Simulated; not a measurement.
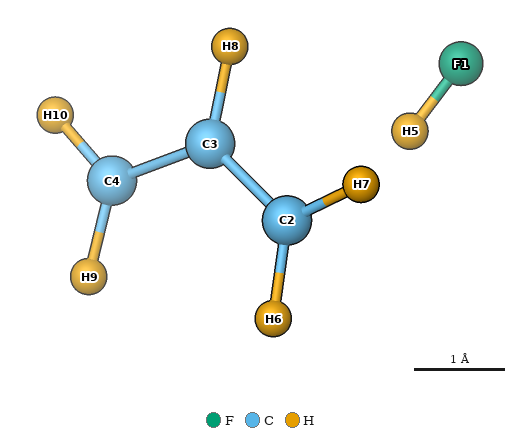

Fig. 1: The starting structure (ball-and-stick view, seen at an oblique angle; atoms are numbered from 1 in the order of the input). Bond lengths as drawn: C–C 1.39 to 1.40 Å, C–H 1.10 Å and F–H 0.94 Å.

# C3H6F: geometry relaxation

System: C3H6F, multiplicity 2.
Method: UKS B2PLYP/def2-TZVPP.

Figures and captions count atoms from 1; the log counts them from 0 in places.

What the program printed:
```
The last accepted step is kept in [file] (removed where the run ends without a failure and the disk answers)
Engine: dft, x86_64-unknown-linux-gnu
Functional definition: B2PLYP
  parameter a = 0.53
  parameter c = 0.27
  exchange = (1 - a)*b88_x + a*exact_x
  correlation = (1 - c)*lyp_c + c*(mp2_os + mp2_ss)
1391 factors; integrals over basis functions are off by at most 3.9e-4 eV
mean field evaluation 1: about -5910.7746 eV, gradient 3.3e1 eV
mean field evaluation 2: about -5910.9529 eV, gradient 3.2e1 eV
mean field evaluation 4: about -5915.3095 eV, gradient 3.1e0 eV
mean field evaluation 8: about -5915.3913 eV, gradient 6.0e-1 eV
mean field evaluation 16: about -5915.4019 eV, gradient 2.6e-3 eV
mean field -5915.40190191 eV, -217.3870102918 hartree, gradient 2.8e-6 eV, S^2 0.829793; 0 other end points of the search recorded, 0 dependent functions left out
4 core orbitals not correlated: weight in the atoms' cores, before any rotation towards them, 1.000 or more for the frozen orbitals, at most 0.000 for the correlated occupied ones
reference -5915.40205376 eV, -217.3870158722 hartree; 13, 12 occupied and 191, 192 virtual orbitals, 1391 factors
second order -24.26463337 eV of doubles, -0.00000000 eV of singles
the calculation of the forces begins
relax step   1: F+E_penalty+E_count = -5921.95335292 eV  Δ(F+E_penalty+E_count) = +0.000e0 eV  max|allowed force component| = 7.724e-1 eV/Å  Δτ_max = 0.0000 Å  (40 SCF iters, accepted)
these checks for a lower state are left out or cut short: starts, cluster_reference, orbital_swaps, neighbouring_geometries, increment
1391 factors; integrals over basis functions are off by at most 4.0e-4 eV
mean field evaluation 32: about -5915.4801 eV, gradient 4.9e-1 eV
mean field -5915.48171240 eV, -217.3899432733 hartree, gradient 1.8e-6 eV, S^2 0.825455; 0 other end points of the search recorded, 0 dependent functions left out
[... from here on the field's lines of each further geometry are left out, up to the last ...]
relax step   2: F+E_penalty+E_count = -5922.01812684 eV  Δ(F+E_penalty+E_count) = -6.477e-2 eV  max|allowed force component| = 1.394e0 eV/Å  Δτ_max = 0.1950 Å  (44 SCF iters, accepted)
relax step   3: F+E_penalty+E_count = -5922.04818119 eV  Δ(F+E_penalty+E_count) = -3.005e-2 eV  max|allowed force component| = 7.624e-1 eV/Å  Δτ_max = 0.1460 Å  (46 SCF iters, accepted)
relax step   4: F+E_penalty+E_count = -5922.02655279 eV  Δ(F+E_penalty+E_count) = +2.163e-2 eV  max|allowed force component| = 1.508e0 eV/Å  Δτ_max = 0.1941 Å  (44 SCF iters, rejected (line search))
relax step   5: F+E_penalty+E_count = -5922.05870913 eV  Δ(F+E_penalty+E_count) = -1.053e-2 eV  max|allowed force component| = 2.803e-1 eV/Å  Δτ_max = 0.0971 Å  (45 SCF iters, accepted)
relax step   6: F+E_penalty+E_count = -5922.06144986 eV  Δ(F+E_penalty+E_count) = -2.741e-3 eV  max|allowed force component| = 5.946e-1 eV/Å  Δτ_max = 0.0972 Å  (46 SCF iters, accepted)
relax step   7: F+E_penalty+E_count = -5922.06979874 eV  Δ(F+E_penalty+E_count) = -8.349e-3 eV  max|allowed force component| = 1.245e-1 eV/Å  Δτ_max = 0.1499 Å  (44 SCF iters, accepted)
relax step   8: F+E_penalty+E_count = -5922.07326498 eV  Δ(F+E_penalty+E_count) = -3.466e-3 eV  max|allowed force component| = 4.929e-2 eV/Å  Δτ_max = 0.0850 Å  (45 SCF iters, accepted)
relax step   9: F+E_penalty+E_count = -5922.06830649 eV  Δ(F+E_penalty+E_count) = +4.958e-3 eV  max|allowed force component| = 6.238e-1 eV/Å  Δτ_max = 0.1723 Å  (44 SCF iters, rejected (line search))
relax step  10: F+E_penalty+E_count = -5922.07262399 eV  Δ(F+E_penalty+E_count) = +6.410e-4 eV  max|allowed force component| = 1.706e-1 eV/Å  Δτ_max = 0.0861 Å  (44 SCF iters, rejected (line search))
relax step  11: F+E_penalty+E_count = -5922.07481718 eV  Δ(F+E_penalty+E_count) = -1.552e-3 eV  max|allowed force component| = 1.938e-2 eV/Å  Δτ_max = 0.0420 Å  (45 SCF iters, accepted)
relax step  12: F+E_penalty+E_count = -5922.07632725 eV  Δ(F+E_penalty+E_count) = -1.510e-3 eV  max|allowed force component| = 1.389e-1 eV/Å  Δτ_max = 0.0975 Å  (45 SCF iters, accepted)
relax step  13: F+E_penalty+E_count = -5922.07764106 eV  Δ(F+E_penalty+E_count) = -1.314e-3 eV  max|allowed force component| = 1.567e-1 eV/Å  Δτ_max = 0.0754 Å  (45 SCF iters, accepted)
relax step  14: F+E_penalty+E_count = -5922.07752356 eV  Δ(F+E_penalty+E_count) = +1.175e-4 eV  max|allowed force component| = 1.847e-1 eV/Å  Δτ_max = 0.0880 Å  (45 SCF iters, rejected (line search))
relax step  15: F+E_penalty+E_count = -5922.07695593 eV  Δ(F+E_penalty+E_count) = +6.851e-4 eV  max|allowed force component| = 1.287e-1 eV/Å  Δτ_max = 0.0440 Å  (46 SCF iters, rejected (line search))
relax step  16: F+E_penalty+E_count = -5922.07852208 eV  Δ(F+E_penalty+E_count) = -8.810e-4 eV  max|allowed force component| = 5.350e-2 eV/Å  Δτ_max = 0.0210 Å  (40 SCF iters, accepted)
relax step  17: F+E_penalty+E_count = -5922.07912303 eV  Δ(F+E_penalty+E_count) = -6.010e-4 eV  max|allowed force component| = 6.543e-2 eV/Å  Δτ_max = 0.0980 Å  (45 SCF iters, accepted)
relax step  18: F+E_penalty+E_count = -5922.07932118 eV  Δ(F+E_penalty+E_count) = -1.981e-4 eV  max|allowed force component| = 5.854e-2 eV/Å  Δτ_max = 0.0414 Å  (46 SCF iters, accepted)
relax step  19: F+E_penalty+E_count = -5922.07937382 eV  Δ(F+E_penalty+E_count) = -5.264e-5 eV  max|allowed force component| = 4.038e-2 eV/Å  Δτ_max = 0.0091 Å  (34 SCF iters, accepted)
relax step  20: F+E_penalty+E_count = -5922.07940225 eV  Δ(F+E_penalty+E_count) = -2.843e-5 eV  max|allowed force component| = 1.714e-2 eV/Å  Δτ_max = 0.0041 Å  (34 SCF iters, accepted)
relax step  21: F+E_penalty+E_count = -5922.07941299 eV  Δ(F+E_penalty+E_count) = -1.074e-5 eV  max|allowed force component| = 2.758e-3 eV/Å  Δτ_max = 0.0071 Å  (33 SCF iters, accepted)
4 core orbitals not correlated: weight in the atoms' cores, before any rotation towards them, 1.000 or more for the frozen orbitals, at most 0.000 for the correlated occupied ones
reference -5915.56832560 eV, -217.3931262495 hartree; 13, 12 occupied and 191, 192 virtual orbitals, 1391 factors
second order -24.11569328 eV of doubles, -0.00000000 eV of singles
the calculation of the forces begins
relax step  22: F+E_penalty+E_count = -5922.07941467 eV  Δ(F+E_penalty+E_count) = -1.676e-6 eV  max|allowed force component| = 1.384e-3 eV/Å  Δτ_max = 0.0029 Å  (32 SCF iters, accepted)
1391 factors; integrals over basis functions are off by at most 1.4e-3 eV
mean field evaluation 256: about -5915.5591 eV, gradient 5.8e-1 eV
```

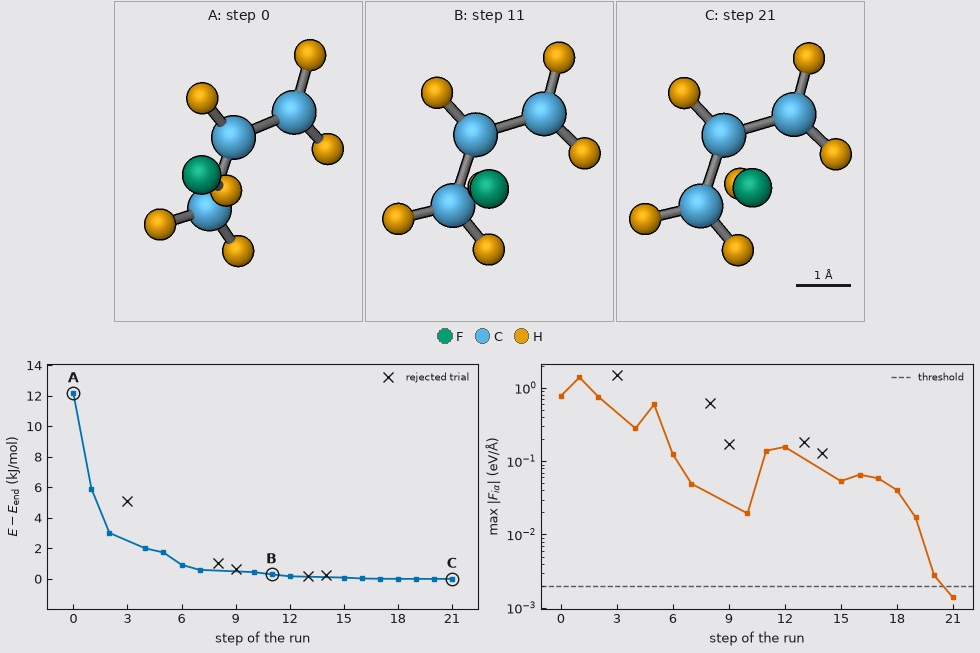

Fig. 2: Frames of the relaxation (ball-and-stick view, seen at a tilt) above the curves, on which the letters mark them (the first geometry is step 0 here and step 1 in the log).

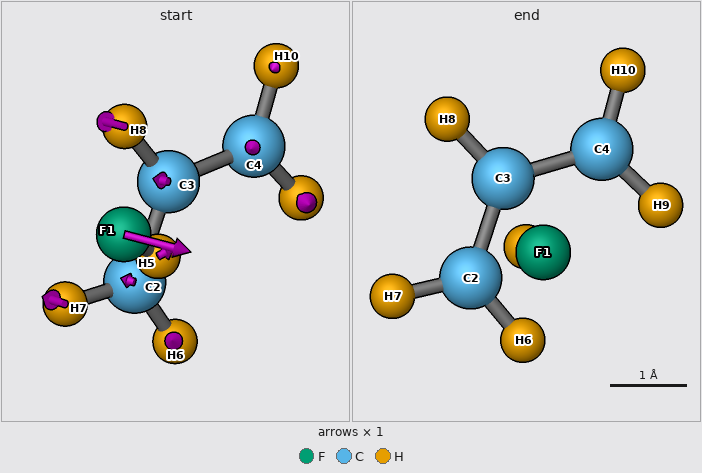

Fig. 3: Before (left) and after (right) the relaxation, at one scale (ball-and-stick view, seen at a tilt). The pink arrows give the displacements, at true length. F1 moves most after the best rigid fit: 0.93 Å. Largest moves by element: F 0.93 Å, H 0.73 Å, C 0.28 Å. Among the contacts that change: C2–H6 1.102 → 1.081 Å, C2–C3 1.396 → 1.380 Å, F1–H5 0.942 → 0.928 Å, C3–C4 1.395 → 1.383 Å. The energy falls by 12.2 kJ/mol in 21 geometry steps. The largest force component goes from 0.77 to 0.0014 eV/Å. The line search rejected the trial steps at points 3, 8, 9, 13, 14 (counted from 0) and went back. (Atoms are counted from 1 in the order of the input.)

```
mean field -5915.56817749 eV, -217.3931208065 hartree, gradient 2.9e-6 eV, S^2 0.823438; 1 other end points of the search recorded, 0 dependent functions left out
4 core orbitals not correlated: weight in the atoms' cores, before any rotation towards them, 1.000 or more for the frozen orbitals, at most 0.000 for the correlated occupied ones
reference -5915.56832560 eV, -217.3931262495 hartree; 13, 12 occupied and 191, 192 virtual orbitals, 1391 factors
second order -24.11569328 eV of doubles, -0.00000000 eV of singles
the calculation of the forces begins
Total energy: -5922.07956278 eV, -217.6324098026 hartree
Atom 0 at    -0.105739     1.499659    -1.580172 Å, force     0.000119    -0.000108     0.000202 eV/Å
Atom 1 at    -1.098198    -0.527522     0.610399 Å, force     0.001384    -0.000834     0.000344 eV/Å
Atom 2 at     0.172925    -1.041809     0.455635 Å, force    -0.000635     0.001080     0.001373 eV/Å
Atom 3 at     1.291005    -0.586407     1.130445 Å, force    -0.000594    -0.000779    -0.000963 eV/Å
Atom 4 at    -0.230367     0.830709    -0.949408 Å, force    -0.000039     0.000150    -0.000380 eV/Å
Atom 5 at    -1.292131     0.270818     1.313090 Å, force    -0.000183     0.000759     0.000477 eV/Å
Atom 6 at    -1.937699    -0.931708     0.067189 Å, force    -0.000796    -0.000170    -0.000640 eV/Å
Atom 7 at     0.305724    -1.854858    -0.248376 Å, force     0.000346    -0.000959    -0.001129 eV/Å
Atom 8 at     1.217415     0.223784     1.841416 Å, force     0.000042     0.000918     0.000772 eV/Å
Atom 9 at     2.262636    -1.022327     0.963612 Å, force     0.000356    -0.000056    -0.000057 eV/Å
Dipole moment:    -0.006991    -0.382993     0.370564 e Å
```

Trajectory as extended XYZ (Å, eV, eV/Å), 10 of the 22 frames kept, from step=1 to step=22:
```
10
Properties=species:S:1:pos:R:3:forces:R:3 step=1 energy=-5921.95335
F    -0.4961    0.7989   -2.0068    0.0402   0.1807   0.5593
C    -1.0112   -0.3236    0.6405    0.0250  -0.0293   0.1378
C     0.2853   -0.7867    0.4094   -0.0408  -0.0528  -0.0914
C     1.3356   -0.7222    1.3248    0.0307   0.0298   0.0946
H    -0.4606    0.8159   -1.0656   -0.0219  -0.0444  -0.7724
H    -1.2900    0.1303    1.6054    0.1940  -0.3077  -0.6318
H    -1.7968   -0.4370   -0.1214    0.4809   0.0296   0.5467
H     0.4936   -1.2236   -0.5835   -0.1165   0.2269   0.6673
H     1.1903   -0.2862    2.3267    0.0839  -0.2899  -0.6665
H     2.3355   -1.1054    1.0743   -0.6756   0.2572   0.1563
10
Properties=species:S:1:pos:R:3:forces:R:3 step=3 energy=-5922.04818
F    -0.4392    1.0773   -2.0637    0.0305  -0.1390   0.7624
C    -1.0160   -0.3911    0.6671   -0.0646   0.0241   0.0097
C     0.2619   -0.8632    0.4409   -0.0070  -0.0439  -0.0554
C     1.3248   -0.7029    1.3126    0.0216   0.0307   0.0263
H    -0.4140    0.8649   -1.1470   -0.0310   0.1369  -0.7451
H    -1.2557    0.1583    1.5715    0.0275  -0.0870  -0.1233
H    -1.8220   -0.6013   -0.0251    0.0919   0.0519   0.0877
H     0.4417   -1.4010   -0.4882   -0.0052   0.0505   0.1550
H     1.2001   -0.1867    2.2585    0.0070  -0.0580  -0.1451
H     2.3040   -1.0940    1.0773   -0.0706   0.0339   0.0279
10
Properties=species:S:1:pos:R:3:forces:R:3 step=6 energy=-5922.06145
F    -0.3503    1.1971   -1.9536   -0.0205  -0.2446   0.5946
C    -1.0351   -0.4239    0.6553   -0.0389   0.0554   0.0162
C     0.2373   -0.9105    0.4394    0.0266  -0.0146  -0.0122
C     1.3173   -0.6729    1.2719   -0.0144   0.0220   0.0153
H    -0.3826    0.8194   -1.0938    0.0237   0.2543  -0.5762
H    -1.2562    0.1835    1.5253    0.0064  -0.0616  -0.0945
H    -1.8489   -0.6642   -0.0137    0.0180   0.0063   0.0516
H     0.4030   -1.5170   -0.4461    0.0005   0.0231   0.0771
H     1.2081   -0.0771    2.1697    0.0014  -0.0449  -0.0818
H     2.2930   -1.0740    1.0493   -0.0028   0.0047   0.0100
10
Properties=species:S:1:pos:R:3:forces:R:3 step=8 energy=-5922.07326
F    -0.3539    1.3620   -1.8205    0.0024   0.0006   0.0103
C    -1.0284   -0.4464    0.6081   -0.0184   0.0274   0.0097
C     0.2358   -0.9743    0.4497   -0.0011  -0.0493  -0.0101
C     1.3206   -0.6637    1.2469    0.0224   0.0343   0.0207
H    -0.4001    0.8415   -1.0531    0.0113   0.0063  -0.0050
H    -1.2383    0.2579    1.4009   -0.0089  -0.0043  -0.0028
H    -1.8498   -0.7573   -0.0181   -0.0124  -0.0015  -0.0044
H     0.3886   -1.6863   -0.3523   -0.0025  -0.0172  -0.0096
H     1.2251    0.0410    2.0605    0.0065  -0.0053  -0.0015
H     2.2861   -1.1140    1.0817    0.0007   0.0089  -0.0073
10
Properties=species:S:1:pos:R:3:forces:R:3 step=10 energy=-5922.07262 accepted=F
F    -0.2822    1.3900   -1.7820    0.0059  -0.0070   0.0268
C    -1.0524   -0.4656    0.6128    0.0508  -0.1604  -0.0154
C     0.2135   -0.9974    0.4526    0.0500   0.1410   0.0475
C     1.3166   -0.6310    1.2113   -0.1674  -0.1706  -0.0364
H    -0.3348    0.8491   -1.0292   -0.0003   0.0026  -0.0162
H    -1.2594    0.2473    1.3983    0.0170   0.0369  -0.0203
H    -1.8830   -0.7974    0.0064    0.0502   0.0141   0.0329
H     0.3583   -1.7386   -0.3285   -0.0017   0.0941   0.0577
H     1.2229    0.0722    2.0269   -0.0060   0.0417  -0.0653
H     2.2861   -1.0683    1.0352    0.0016   0.0078  -0.0112
10
Properties=species:S:1:pos:R:3:forces:R:3 step=13 energy=-5922.07764
F    -0.2055    1.4440   -1.6887   -0.0131  -0.1216   0.1567
C    -1.0723   -0.4972    0.6094   -0.0137  -0.0072   0.0014
C     0.1951   -1.0200    0.4530    0.0536   0.0510   0.0334
C     1.3040   -0.6153    1.1786   -0.0597  -0.0258  -0.0299
H    -0.2914    0.8426   -0.9824    0.0158   0.1159  -0.1522
H    -1.2694    0.2651    1.3514   -0.0011  -0.0219  -0.0212
H    -1.9074   -0.8638    0.0314    0.0270   0.0152   0.0204
H     0.3338   -1.7934   -0.2947    0.0055   0.0203   0.0335
H     1.2244    0.1517    1.9370   -0.0142  -0.0244  -0.0387
H     2.2742   -1.0534    1.0088   -0.0001  -0.0014  -0.0034
10
Properties=species:S:1:pos:R:3:forces:R:3 step=15 energy=-5922.07696 accepted=F
F    -0.1847    1.4439   -1.6499    0.0155   0.0669  -0.0666
C    -1.0774   -0.5001    0.6088   -0.0164   0.0243   0.0060
C     0.1915   -1.0147    0.4507   -0.0501  -0.1287  -0.0543
C     1.2991   -0.6084    1.1626    0.1228   0.0338   0.0450
H    -0.2723    0.8255   -0.9654   -0.0119  -0.0539   0.0560
H    -1.2783    0.2638    1.3442   -0.0090   0.0550   0.0432
H    -1.9085   -0.8712    0.0341   -0.0640  -0.0342  -0.0366
H     0.3304   -1.7988   -0.2808   -0.0144  -0.0522  -0.0881
H     1.2167    0.1684    1.9043    0.0315   0.0851   0.0942
H     2.2690   -1.0481    0.9953   -0.0041   0.0040   0.0013
10
Properties=species:S:1:pos:R:3:forces:R:3 step=17 energy=-5922.07912
F    -0.1266    1.4783   -1.6063   -0.0105  -0.0588   0.0623
C    -1.0923   -0.5177    0.6095   -0.0101  -0.0082   0.0044
C     0.1782   -1.0324    0.4516    0.0242  -0.0146   0.0220
C     1.2945   -0.5916    1.1413   -0.0332  -0.0010  -0.0036
H    -0.2463    0.8274   -0.9535    0.0116   0.0625  -0.0654
H    -1.2876    0.2677    1.3271    0.0023  -0.0090  -0.0189
H    -1.9310   -0.9124    0.0568    0.0168   0.0111   0.0128
H     0.3120   -1.8366   -0.2636    0.0006   0.0322   0.0104
H     1.2186    0.2050    1.8683    0.0001  -0.0141  -0.0229
H     2.2660   -1.0274    0.9726   -0.0018   0.0000  -0.0012
10
Properties=species:S:1:pos:R:3:forces:R:3 step=20 energy=-5922.07940
F    -0.1121    1.4964   -1.5872   -0.0028  -0.0171   0.0163
C    -1.0964   -0.5254    0.6105    0.0019  -0.0007   0.0004
C     0.1744   -1.0402    0.4557    0.0036   0.0029  -0.0018
C     1.2920   -0.5885    1.1338   -0.0034  -0.0012  -0.0008
H    -0.2351    0.8303   -0.9524    0.0031   0.0171  -0.0156
H    -1.2906    0.2705    1.3158   -0.0010   0.0015   0.0017
H    -1.9355   -0.9270    0.0647   -0.0026  -0.0007  -0.0012
H     0.3077   -1.8502   -0.2517   -0.0005  -0.0041  -0.0010
H     1.2178    0.2188    1.8479    0.0011   0.0026   0.0024
H     2.2635   -1.0245    0.9667    0.0006  -0.0003  -0.0005
10
Properties=species:S:1:pos:R:3:forces:R:3 step=22 energy=-5922.07942
F    -0.1057    1.4997   -1.5802    0.0001  -0.0001   0.0002
C    -1.0982   -0.5275    0.6104    0.0014  -0.0008   0.0003
C     0.1729   -1.0418    0.4556   -0.0006   0.0011   0.0014
C     1.2910   -0.5864    1.1304   -0.0006  -0.0008  -0.0010
H    -0.2304    0.8307   -0.9494    0.0000   0.0001  -0.0004
H    -1.2921    0.2708    1.3131   -0.0002   0.0008   0.0005
H    -1.9377   -0.9317    0.0672   -0.0008  -0.0002  -0.0006
H     0.3057   -1.8549   -0.2484    0.0003  -0.0010  -0.0011
H     1.2174    0.2238    1.8414    0.0000   0.0009   0.0008
H     2.2626   -1.0223    0.9636    0.0004  -0.0001  -0.0001
```

This output came from the following input.

Input file:
```yaml
crystal:
  periodic: [false, false, false]
  atoms:
    - { symbol: F, position_ang: [-0.49609095, 0.79892562, -2.0067617] }
    - { symbol: C, position_ang: [-1.01117784, -0.32363728, 0.64045979] }
    - { symbol: C, position_ang: [0.28528257, -0.78668012, 0.40940363] }
    - { symbol: C, position_ang: [1.33564596, -0.72219278, 1.32481821] }
    - { symbol: H, position_ang: [-0.46058062, 0.81591725, -1.06562814] }
    - { symbol: H, position_ang: [-1.29004388, 0.1302732, 1.60540987] }
    - { symbol: H, position_ang: [-1.79682462, -0.43704904, -0.12135447] }
    - { symbol: H, position_ang: [0.49365028, -1.22362144, -0.58348069] }
    - { symbol: H, position_ang: [1.19025068, -0.28621965, 2.3266966] }
    - { symbol: H, position_ang: [2.33545841, -1.10537575, 1.07426689] }
magnetization:
  spin_polarized: true
  initial_magnetization: 1
basis:
  gaussian: { orbitals: def2-TZVPP }
hamiltonian:
  xc: { name: B2PLYP }
relax:
  f_tol: 0.002
  max_steps: 150
```

Run as:
```bash
dft run input.yaml --threads 4 --pin off --max-ram 10240MiB --backend cpu --events-out ev --progress --plain --runs-dir out
```

Key numbers:

```json
{"quantity": "outcome", "value": "converged"}
{"quantity": "total energy", "value": "−5922.0796 eV"}
{"quantity": "mean-field energy", "value": "−5915.5683 eV"}
{"quantity": "⟨S²⟩", "value": "0.823"}
{"quantity": "SCF solution under orbital rotations", "value": "stable"}
{"quantity": "largest force (length of the vector) at the end", "value": "0.002 eV/Å"}
{"quantity": "hardware", "value": "4 threads of Intel Xeon @ 2.50GHz (Skylake/Cascade Lake), 189 GiB of memory available, shared host"}
{"quantity": "wall time", "value": "11 min (CPU time 39 min)"}
{"quantity": "peak memory", "value": "1.1 GiB"}
```
